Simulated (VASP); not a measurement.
Geometry relaxation of Li4GeN2 (part 1 of 6)

The run: geometry relaxation of Li4GeN2 (14 atoms in the cell). Method and program: Kohn-Sham DFT of a periodic cell, PBE, VASP PAW PBE potentials, recommended (VASP 6.6.1).

The structure was built on a prototype by a generator; it need not be a known phase. The run did not end well.

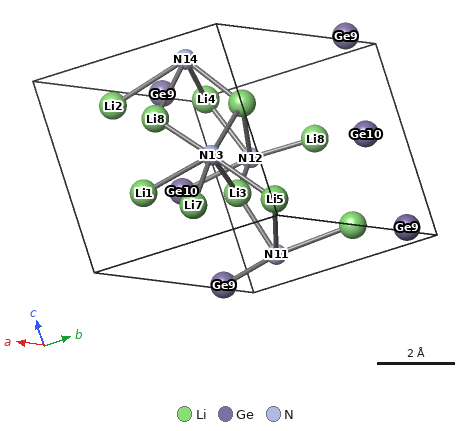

*The starting structure (ball-and-stick view of the cell of the calculation, set on other vectors, seen at an oblique angle; atoms are numbered from 1 in the order of the input). An atom can appear more than once, as a periodic image.*

INCAR:
```
SYSTEM = Li4GeN2
  PREC = Normal
  ENCUT = 520
  EDIFF = 1E-5
  ISMEAR = 0
  SIGMA = 0.15
  LREAL = Auto
  LASPH = .TRUE.
  NELM = 80
  ALGO = Fast
  ISIF = 3
  LWAVE = .FALSE.
  LCHARG = .FALSE.
  GGA = PE
  IBRION = 2
  NSW = 110
  EDIFFG = -0.03
  ISYM = 0
  KPAR = 4
```

KPOINTS:
```
regular mesh
0
G
  4 4 4
  0 0 0
```

POSCAR:
```
Li4GeN2
1.0
   -1.6763316800      4.9662997200      2.4640373800
    1.7171616100     -4.9536287400      2.4663861100
    3.1281659000      9.8312608700     -4.8763495600
Li Ge N
8 2 4
Direct
    0.3909601300      0.7492492900      0.3323303600
    0.3842307200      0.7101117700      0.8008035800
    0.9712124900      0.2567944000      0.3491508200
    0.9751720900      0.3282929300      0.8590173300
    0.0892979900      0.7074755300      0.1900155600
    0.0891637500      0.7732087600      0.7049266900
    0.5922185900      0.3017280500      0.1641270200
    0.5387147700      0.2216698200      0.6287352100
    0.8149995700      0.8322479400      0.0154304900
    0.7455212600      0.7517844600      0.5027156600
    0.1206377200      0.9354754600      0.0760137500
    0.1497075100      0.9587043100      0.5788885000
    0.7930533600      0.9566788500      0.4214041900
    0.8245490400      0.9860511700      0.9233875300
```

Run on 4 threads of AMD EPYC (Zen 3), 1656 GiB of memory available, shared host.

Launched with:
```bash
cat potpaw_PBE.64/Li_sv/POTCAR potpaw_PBE.64/Ge_d/POTCAR potpaw_PBE.64/N/POTCAR > POTCAR
mpirun -np 4 vasp_std > vasp.out
```

OSZICAR:
```
N       E                     dE             d eps       ncg     rms          rms(c)
DAV:   1     0.800952007581E+03    0.80095E+03   -0.33316E+04  3772   0.284E+03
DAV:   2     0.103923875718E+03   -0.69703E+03   -0.67134E+03  3296   0.831E+02
DAV:   3    -0.494773034761E+02   -0.15340E+03   -0.15026E+03  3920   0.222E+02
DAV:   4    -0.737203974551E+02   -0.24243E+02   -0.24126E+02  5080   0.853E+01
DAV:   5    -0.769379984818E+02   -0.32176E+01   -0.32105E+01  5448   0.296E+01    0.197E+01
RMM:   6    -0.605815282185E+02    0.16356E+02   -0.54842E+01  4294   0.286E+01    0.660E+00
RMM:   7    -0.609370149884E+02   -0.35549E+00   -0.86569E+00  5411   0.150E+01    0.409E+00
RMM:   8    -0.609885142888E+02   -0.51499E-01   -0.29068E+00  5077   0.681E+00    0.173E+00
RMM:   9    -0.610317614404E+02   -0.43247E-01   -0.89238E-01  5549   0.493E+00    0.506E-01
RMM:  10    -0.611103361455E+02   -0.78575E-01   -0.83280E-01  5668   0.365E+00    0.477E-01
RMM:  11    -0.611383816452E+02   -0.28045E-01   -0.32325E-01  5446   0.299E+00    0.197E-01
RMM:  12    -0.611767668124E+02   -0.38385E-01   -0.39671E-01  5368   0.263E+00    0.133E-01
RMM:  13    -0.611954309298E+02   -0.18664E-01   -0.19840E-01  5473   0.233E+00    0.118E-01
RMM:  14    -0.612178591480E+02   -0.22428E-01   -0.23767E-01  5224   0.213E+00    0.973E-02
RMM:  15    -0.612299748574E+02   -0.12116E-01   -0.13162E-01  5383   0.193E+00    0.476E-02
RMM:  16    -0.612446858348E+02   -0.14711E-01   -0.15660E-01  5083   0.178E+00    0.842E-02
RMM:  17    -0.612535955763E+02   -0.89097E-02   -0.96348E-02  4923   0.163E+00    0.136E-01
RMM:  18    -0.612635177349E+02   -0.99222E-02   -0.10672E-01  4935   0.151E+00    0.178E-01
RMM:  19    -0.612699366082E+02   -0.64189E-02   -0.70337E-02  4891   0.139E+00    0.227E-01
RMM:  20    -0.612766974309E+02   -0.67608E-02   -0.74199E-02  4898   0.129E+00    0.249E-01
RMM:  21    -0.612813259873E+02   -0.46286E-02   -0.51782E-02  4883   0.119E+00    0.276E-01
RMM:  22    -0.612859269848E+02   -0.46010E-02   -0.51963E-02  4888   0.111E+00    0.280E-01
RMM:  23    -0.612892894953E+02   -0.33625E-02   -0.38168E-02  4882   0.103E+00    0.294E-01
RMM:  24    -0.612926423679E+02   -0.33529E-02   -0.37515E-02  4882   0.957E-01    0.318E-01
RMM:  25    -0.612950485374E+02   -0.24062E-02   -0.28268E-02  4878   0.889E-01    0.334E-01
RMM:  26    -0.612974516396E+02   -0.24031E-02   -0.27281E-02  4875   0.829E-01    0.359E-01
RMM:  27    -0.612992684702E+02   -0.18168E-02   -0.21164E-02  4876   0.773E-01    0.381E-01
RMM:  28    -0.613009603999E+02   -0.16919E-02   -0.19981E-02  4871   0.721E-01    0.396E-01
RMM:  29    -0.613022727582E+02   -0.13124E-02   -0.15857E-02  4873   0.674E-01    0.412E-01
RMM:  30    -0.613035184741E+02   -0.12457E-02   -0.14809E-02  4866   0.631E-01    0.428E-01
RMM:  31    -0.613044931863E+02   -0.97471E-03   -0.11942E-02  4866   0.590E-01    0.443E-01
RMM:  32    -0.613054106197E+02   -0.91743E-03   -0.11064E-02  4865   0.554E-01    0.462E-01
RMM:  33    -0.613061196198E+02   -0.70900E-03   -0.90313E-03  4862   0.519E-01    0.472E-01
RMM:  34    -0.613067688273E+02   -0.64921E-03   -0.82632E-03  4855   0.488E-01    0.484E-01
RMM:  35    -0.613072952194E+02   -0.52639E-03   -0.68605E-03  4851   0.459E-01    0.495E-01
RMM:  36    -0.613077721063E+02   -0.47689E-03   -0.62466E-03  4834   0.432E-01    0.504E-01
RMM:  37    -0.613081496995E+02   -0.37759E-03   -0.52016E-03  4839   0.406E-01    0.511E-01
RMM:  38    -0.613084837521E+02   -0.33405E-03   -0.46806E-03  4793   0.383E-01    0.516E-01
RMM:  39    -0.613087624921E+02   -0.27874E-03   -0.39589E-03  4825   0.361E-01    0.521E-01
RMM:  40    -0.613090130725E+02   -0.25058E-03   -0.35590E-03  4810   0.341E-01    0.530E-01
RMM:  41    -0.613092241175E+02   -0.21105E-03   -0.30731E-03  4818   0.323E-01    0.537E-01
RMM:  42    -0.613094033712E+02   -0.17925E-03   -0.27179E-03  4681   0.305E-01    0.543E-01
RMM:  43    -0.613095522849E+02   -0.14891E-03   -0.23623E-03  4746   0.289E-01    0.549E-01
RMM:  44    -0.613096812028E+02   -0.12892E-03   -0.20952E-03  4671   0.275E-01    0.554E-01
RMM:  45    -0.613097943322E+02   -0.11313E-03   -0.18748E-03  4658   0.261E-01    0.559E-01
RMM:  46    -0.613098858821E+02   -0.91550E-04   -0.16219E-03  4652   0.248E-01    0.563E-01
RMM:  47    -0.613099648766E+02   -0.78994E-04   -0.14498E-03  4626   0.236E-01    0.567E-01
RMM:  48    -0.613100294943E+02   -0.64618E-04   -0.12811E-03  4592   0.225E-01    0.571E-01
RMM:  49    -0.613100866492E+02   -0.57155E-04   -0.11452E-03  4612   0.214E-01    0.575E-01
RMM:  50    -0.613101333081E+02   -0.46659E-04   -0.10099E-03  4532   0.204E-01    0.578E-01
RMM:  51    -0.613101579423E+02   -0.24634E-04   -0.90307E-04  4564   0.195E-01    0.575E-01
RMM:  52    -0.613101775966E+02   -0.19654E-04   -0.78548E-04  4647   0.186E-01    0.574E-01
RMM:  53    -0.613101898726E+02   -0.12276E-04   -0.69255E-04  4665   0.178E-01    0.571E-01
RMM:  54    -0.613102109182E+02   -0.21046E-04   -0.62524E-04  4613   0.171E-01    0.573E-01
RMM:  55    -0.613102192259E+02   -0.83078E-05   -0.56693E-04  4538   0.164E-01    0.575E-01
RMM:  56    -0.613101581765E+02    0.61049E-04   -0.48737E-04  4670   0.161E-01    0.555E-01
RMM:  57    -0.613102021147E+02   -0.43938E-04   -0.47675E-04  4437   0.153E-01    0.560E-01
RMM:  58    -0.613101621046E+02    0.40010E-04   -0.39207E-04  4515   0.146E-01    0.557E-01
RMM:  59    -0.613101749868E+02   -0.12882E-04   -0.36465E-04  4396   0.141E-01    0.559E-01
RMM:  60    -0.613101807503E+02   -0.57636E-05   -0.32462E-04  4411   0.136E-01    0.560E-01
RMM:  61    -0.613100035968E+02    0.17715E-03   -0.35168E-04  4633   0.141E-01    0.538E-01
RMM:  62    -0.613100077682E+02   -0.41714E-05   -0.29502E-04  4514   0.133E-01    0.528E-01
RMM:  63    -0.613101279617E+02   -0.12019E-03   -0.24606E-04  4483   0.126E-01    0.543E-01
RMM:  64    -0.613102006650E+02   -0.72703E-04   -0.23667E-04  4258   0.122E-01    0.554E-01
RMM:  65    -0.613102129434E+02   -0.12278E-04   -0.22443E-04  4205   0.117E-01    0.556E-01
RMM:  66    -0.613100614200E+02    0.15152E-03   -0.44560E-04  4779   0.147E-01    0.479E-01
RMM:  67    -0.613100940444E+02   -0.32624E-04   -0.24005E-04  4395   0.123E-01    0.473E-01
RMM:  68    -0.613101374534E+02   -0.43409E-04   -0.18405E-04  3968   0.112E-01    0.469E-01
RMM:  69    -0.613101900254E+02   -0.52572E-04   -0.15023E-04  3971   0.107E-01    0.471E-01
RMM:  70    -0.613102661257E+02   -0.76100E-04   -0.15107E-04  4229   0.105E-01    0.479E-01
RMM:  71    -0.613104636463E+02   -0.19752E-03   -0.20916E-04  4538   0.105E-01    0.482E-01
RMM:  72    -0.613105414141E+02   -0.77768E-04   -0.18608E-04  4147   0.103E-01    0.490E-01
RMM:  73    -0.613104955880E+02    0.45826E-04   -0.14849E-04  3990   0.988E-02    0.496E-01
RMM:  74    -0.613105007987E+02   -0.52108E-05   -0.13171E-04  3728   0.972E-02    0.500E-01
RMM:  75    -0.613105177735E+02   -0.16975E-04   -0.13156E-04  3865   0.970E-02    0.503E-01
RMM:  76    -0.613106815347E+02   -0.16376E-03   -0.16117E-04  4321   0.101E-01    0.475E-01
RMM:  77    -0.613105684578E+02    0.11308E-03   -0.14514E-04  4229   0.976E-02    0.465E-01
RMM:  78    -0.613103439760E+02    0.22448E-03   -0.24098E-04  4695   0.107E-01    0.439E-01
RMM:  79    -0.613102447067E+02    0.99269E-04   -0.21020E-04  4496   0.102E-01    0.429E-01
RMM:  80    -0.613102266596E+02    0.18047E-04   -0.12885E-04  3815   0.922E-02
   1 F= -.61310227E+02 E0= -.61300515E+02  d E =-.613102E+02
       N       E                     dE             d eps       ncg     rms          rms(c)
DAV:   1    -0.584540206016E+02    0.28562E+01   -0.40311E+02  3496   0.151E+02    0.617E+00
RMM:   2    -0.613335047756E+02   -0.28795E+01   -0.34358E+01  4133   0.544E+01    0.391E+00
RMM:   3    -0.619258391538E+02   -0.59233E+00   -0.94050E+00  5079   0.195E+01    0.177E+00
RMM:   4    -0.621862680789E+02   -0.26043E+00   -0.30446E+00  5553   0.948E+00    0.140E+00
RMM:   5    -0.622136889919E+02   -0.27421E-01   -0.49070E-01  5637   0.402E+00    0.665E-01
RMM:   6    -0.622276217639E+02   -0.13933E-01   -0.22765E-01  5586   0.283E+00    0.186E-01
RMM:   7    -0.622402311924E+02   -0.12609E-01   -0.13721E-01  5739   0.228E+00    0.159E-01
RMM:   8    -0.622504811963E+02   -0.10250E-01   -0.10876E-01  5364   0.196E+00    0.884E-02
RMM:   9    -0.622582993537E+02   -0.78182E-02   -0.82581E-02  5186   0.177E+00    0.509E-02
RMM:  10    -0.622649358816E+02   -0.66365E-02   -0.70599E-02  5284   0.163E+00    0.227E-02
RMM:  11    -0.622703634286E+02   -0.54275E-02   -0.57800E-02  5034   0.150E+00    0.353E-02
RMM:  12    -0.622751059238E+02   -0.47425E-02   -0.50713E-02  4935   0.139E+00    0.533E-02
RMM:  13    -0.622790446294E+02   -0.39387E-02   -0.42344E-02  4948   0.130E+00    0.713E-02
RMM:  14    -0.622824989089E+02   -0.34543E-02   -0.37303E-02  4916   0.121E+00    0.970E-02
RMM:  15    -0.622854008356E+02   -0.29019E-02   -0.31573E-02  4911   0.113E+00    0.118E-01
RMM:  16    -0.622878723071E+02   -0.24715E-02   -0.27618E-02  4908   0.106E+00    0.112E-01
RMM:  17    -0.622900429712E+02   -0.21707E-02   -0.23850E-02  4908   0.993E-01    0.135E-01
RMM:  18    -0.622919191321E+02   -0.18762E-02   -0.21125E-02  4911   0.930E-01    0.142E-01
RMM:  19    -0.622935462650E+02   -0.16271E-02   -0.18235E-02  4911   0.871E-01    0.155E-01
RMM:  20    -0.622950074433E+02   -0.14612E-02   -0.16219E-02  4908   0.821E-01    0.176E-01
RMM:  21    -0.622963143437E+02   -0.13069E-02   -0.14112E-02  4910   0.777E-01    0.210E-01
RMM:  22    -0.622972927425E+02   -0.97840E-03   -0.12466E-02  4910   0.731E-01    0.191E-01
RMM:  23    -0.622981249772E+02   -0.83223E-03   -0.11234E-02  4944   0.688E-01    0.158E-01
RMM:  24    -0.622989315185E+02   -0.80654E-03   -0.95375E-03  4910   0.645E-01    0.160E-01
RMM:  25    -0.622996445899E+02   -0.71307E-03   -0.83862E-03  4906   0.607E-01    0.164E-01
RMM:  26    -0.623002816645E+02   -0.63707E-03   -0.75611E-03  4907   0.573E-01    0.169E-01
RMM:  27    -0.623008330381E+02   -0.55137E-03   -0.66722E-03  4907   0.541E-01    0.172E-01
RMM:  28    -0.623013292195E+02   -0.49618E-03   -0.59542E-03  4899   0.511E-01    0.176E-01
RMM:  29    -0.623017465194E+02   -0.41730E-03   -0.52458E-03  4903   0.484E-01    0.175E-01
RMM:  30    -0.623021317654E+02   -0.38525E-03   -0.47445E-03  4865   0.458E-01    0.179E-01
RMM:  31    -0.623024637303E+02   -0.33196E-03   -0.41987E-03  4895   0.435E-01    0.180E-01
RMM:  32    -0.623027688227E+02   -0.30509E-03   -0.38264E-03  4825   0.412E-01    0.183E-01
RMM:  33    -0.623030288083E+02   -0.25999E-03   -0.33847E-03  4878   0.391E-01    0.184E-01
RMM:  34    -0.623032607520E+02   -0.23194E-03   -0.30922E-03  4888   0.372E-01    0.185E-01
RMM:  35    -0.623034582631E+02   -0.19751E-03   -0.27246E-03  4860   0.353E-01    0.190E-01
RMM:  36    -0.623036566980E+02   -0.19843E-03   -0.25256E-03  4880   0.338E-01    0.204E-01
RMM:  37    -0.623038321252E+02   -0.17543E-03   -0.22649E-03  4839   0.321E-01    0.211E-01
RMM:  38    -0.623039864544E+02   -0.15433E-03   -0.20735E-03  4675   0.306E-01    0.213E-01
RMM:  39    -0.623041175364E+02   -0.13108E-03   -0.18696E-03  4591   0.291E-01    0.212E-01
RMM:  40    -0.623042462848E+02   -0.12875E-03   -0.17181E-03  4644   0.278E-01    0.216E-01
RMM:  41    -0.623043452541E+02   -0.98969E-04   -0.15528E-03  4659   0.266E-01    0.213E-01
RMM:  42    -0.623044371339E+02   -0.91880E-04   -0.14211E-03  4709   0.254E-01    0.212E-01
RMM:  43    -0.623045008966E+02   -0.63763E-04   -0.12919E-03  4835   0.243E-01    0.207E-01
RMM:  44    -0.623045537248E+02   -0.52828E-04   -0.12009E-03  4849   0.233E-01    0.199E-01
RMM:  45    -0.623046009494E+02   -0.47225E-04   -0.10840E-03  4796   0.223E-01    0.191E-01
RMM:  46    -0.623046075732E+02   -0.66238E-05   -0.10408E-03  4865   0.217E-01    0.169E-01
RMM:  47    -0.623046108990E+02   -0.33258E-05   -0.10098E-03  4862   0.211E-01    0.144E-01
RMM:  48    -0.623046538365E+02   -0.42937E-04   -0.86717E-04  4738   0.200E-01    0.135E-01
RMM:  49    -0.623047042433E+02   -0.50407E-04   -0.75851E-04  4694   0.189E-01    0.135E-01
RMM:  50    -0.623047391180E+02   -0.34875E-04   -0.73612E-04  4673   0.182E-01    0.130E-01
RMM:  51    -0.623047778703E+02   -0.38752E-04   -0.65674E-04  4679   0.174E-01    0.130E-01
RMM:  52    -0.623047830933E+02   -0.52230E-05   -0.72738E-04  4815   0.174E-01    0.105E-01
RMM:  53    -0.623048211395E+02   -0.38046E-04   -0.61579E-04  4685   0.164E-01    0.101E-01
RMM:  54    -0.623048555414E+02   -0.34402E-04   -0.56410E-04  4700   0.157E-01    0.933E-02
RMM:  55    -0.623048883044E+02   -0.32763E-04   -0.50895E-04  4525   0.151E-01    0.904E-02
RMM:  56    -0.623049194471E+02   -0.31143E-04   -0.47075E-04  4632   0.145E-01    0.833E-02
RMM:  57    -0.623049527353E+02   -0.33288E-04   -0.50620E-04  4790   0.146E-01    0.562E-02
RMM:  58    -0.623049828706E+02   -0.30135E-04   -0.44578E-04  4492   0.138E-01    0.481E-02
RMM:  59    -0.623050067925E+02   -0.23922E-04   -0.39332E-04  4557   0.132E-01    0.464E-02
RMM:  60    -0.623050282759E+02   -0.21483E-04   -0.36258E-04  4288   0.127E-01    0.433E-02
RMM:  61    -0.623050471945E+02   -0.18919E-04   -0.33314E-04  4324   0.123E-01    0.416E-02
RMM:  62    -0.623050670559E+02   -0.19861E-04   -0.33063E-04  4506   0.120E-01    0.388E-02
RMM:  63    -0.623050833146E+02   -0.16259E-04   -0.29974E-04  4144   0.115E-01    0.390E-02
RMM:  64    -0.623050992796E+02   -0.15965E-04   -0.28637E-04  4258   0.112E-01    0.375E-02
RMM:  65    -0.623051126396E+02   -0.13360E-04   -0.26583E-04  4130   0.109E-01    0.365E-02
RMM:  66    -0.623051272173E+02   -0.14578E-04   -0.25849E-04  4206   0.106E-01    0.352E-02
RMM:  67    -0.623051698530E+02   -0.42636E-04   -0.36085E-04  4763   0.112E-01    0.298E-02
RMM:  68    -0.623051950715E+02   -0.25219E-04   -0.29944E-04  4544   0.105E-01    0.336E-02
RMM:  69    -0.623052062656E+02   -0.11194E-04   -0.24242E-04  4142   0.995E-02    0.349E-02
RMM:  70    -0.623052169153E+02   -0.10650E-04   -0.22135E-04  3956   0.964E-02    0.356E-02
RMM:  71    -0.623052094895E+02    0.74258E-05   -0.20345E-04  3928   0.940E-02    0.339E-02
RMM:  72    -0.623052156619E+02   -0.61724E-05   -0.20035E-04  3990   0.929E-02    0.309E-02
RMM:  73    -0.623052147795E+02    0.88239E-06   -0.19261E-04  3951   0.901E-02    0.294E-02
RMM:  74    -0.623052169987E+02   -0.22192E-05   -0.18960E-04  3987   0.882E-02    0.280E-02
RMM:  75    -0.623052225448E+02   -0.55460E-05   -0.16830E-04  3477   0.857E-02    0.276E-02
RMM:  76    -0.623052284511E+02   -0.59064E-05   -0.16554E-04  3523   0.850E-02    0.273E-02
RMM:  77    -0.623052376530E+02   -0.92019E-05   -0.15391E-04  3357   0.842E-02    0.271E-02
RMM:  78    -0.623052418848E+02   -0.42318E-05   -0.15656E-04  3626   0.848E-02    0.266E-02
RMM:  79    -0.623052430879E+02   -0.12030E-05   -0.15662E-04  3732   0.834E-02    0.256E-02
RMM:  80    -0.623052465781E+02   -0.34902E-05   -0.14886E-04  3633   0.818E-02
   2 F= -.62305247E+02 E0= -.62292689E+02  d E =-.995020E+00
       N       E                     dE             d eps       ncg     rms          rms(c)
DAV:   1    -0.623054601049E+02   -0.21702E-03   -0.22652E-03  4396   0.111E-01    0.207E-02
RMM:   2    -0.623054526777E+02    0.74272E-05   -0.17739E-04  3388   0.617E-02    0.697E-03
RMM:   3    -0.623054563213E+02   -0.36436E-05   -0.58988E-05  3065   0.301E-02
   3 F= -.62305456E+02 E0= -.62292880E+02  d E =-.995230E+00
       N       E                     dE             d eps       ncg     rms          rms(c)
DAV:   1    -0.619682629120E+02    0.33719E+00   -0.14707E+02  3508   0.791E+01    0.284E+00
RMM:   2    -0.624153146373E+02   -0.44705E+00   -0.56230E+00  4286   0.182E+01    0.151E+00
RMM:   3    -0.625043346398E+02   -0.89020E-01   -0.14207E+00  5312   0.803E+00    0.557E-01
RMM:   4    -0.625349309423E+02   -0.30596E-01   -0.33736E-01  5628   0.365E+00    0.363E-01
RMM:   5    -0.625448671485E+02   -0.99362E-02   -0.11243E-01  5722   0.216E+00    0.173E-01
RMM:   6    -0.625513746581E+02   -0.65075E-02   -0.68378E-02  5695   0.159E+00    0.757E-02
RMM:   7    -0.625557203220E+02   -0.43457E-02   -0.45173E-02  5510   0.134E+00    0.267E-02
RMM:   8    -0.625594339008E+02   -0.37136E-02   -0.38601E-02  5264   0.119E+00    0.197E-02
RMM:   9    -0.625622854739E+02   -0.28516E-02   -0.29909E-02  5122   0.108E+00    0.154E-02
RMM:  10    -0.625647265010E+02   -0.24410E-02   -0.25844E-02  5017   0.992E-01    0.941E-03
RMM:  11    -0.625666925935E+02   -0.19661E-02   -0.21026E-02  4980   0.918E-01    0.336E-03
RMM:  12    -0.625683915565E+02   -0.16990E-02   -0.18286E-02  4922   0.849E-01    0.682E-03
RMM:  13    -0.625698200926E+02   -0.14285E-02   -0.15503E-02  4908   0.789E-01    0.121E-02
RMM:  14    -0.625710407828E+02   -0.12207E-02   -0.13354E-02  4900   0.733E-01    0.172E-02
RMM:  15    -0.625720912709E+02   -0.10505E-02   -0.11578E-02  4905   0.684E-01    0.220E-02
RMM:  16    -0.625729879016E+02   -0.89663E-03   -0.99655E-03  4896   0.639E-01    0.264E-02
RMM:  17    -0.625737734678E+02   -0.78557E-03   -0.87935E-03  4901   0.598E-01    0.295E-02
RMM:  18    -0.625744467299E+02   -0.67326E-03   -0.75954E-03  4892   0.560E-01    0.322E-02
RMM:  19    -0.625750410842E+02   -0.59435E-03   -0.67427E-03  4870   0.525E-01    0.349E-02
RMM:  20    -0.625755520369E+02   -0.51095E-03   -0.58493E-03  4825   0.493E-01    0.381E-02
RMM:  21    -0.625760079455E+02   -0.45591E-03   -0.52419E-03  4745   0.464E-01    0.405E-02
RMM:  22    -0.625763995735E+02   -0.39163E-03   -0.45489E-03  4704   0.436E-01    0.430E-02
RMM:  23    -0.625767497688E+02   -0.35020E-03   -0.40885E-03  4650   0.411E-01    0.453E-02
RMM:  24    -0.625770542809E+02   -0.30451E-03   -0.35882E-03  4650   0.388E-01    0.476E-02
RMM:  25    -0.625773273815E+02   -0.27310E-03   -0.32351E-03  4649   0.366E-01    0.496E-02
RMM:  26    -0.625775664129E+02   -0.23903E-03   -0.28604E-03  4641   0.346E-01    0.514E-02
RMM:  27    -0.625777813081E+02   -0.21490E-03   -0.25846E-03  4631   0.327E-01    0.530E-02
```

Time and hardware: the PBE cell relaxation behind this (14 atoms in its input) was stopped at its time limit after 54 min of wall time on 4 MPI ranks of AMD EPYC 7R13 (Zen 3). The machine was shared, so the time is rough.
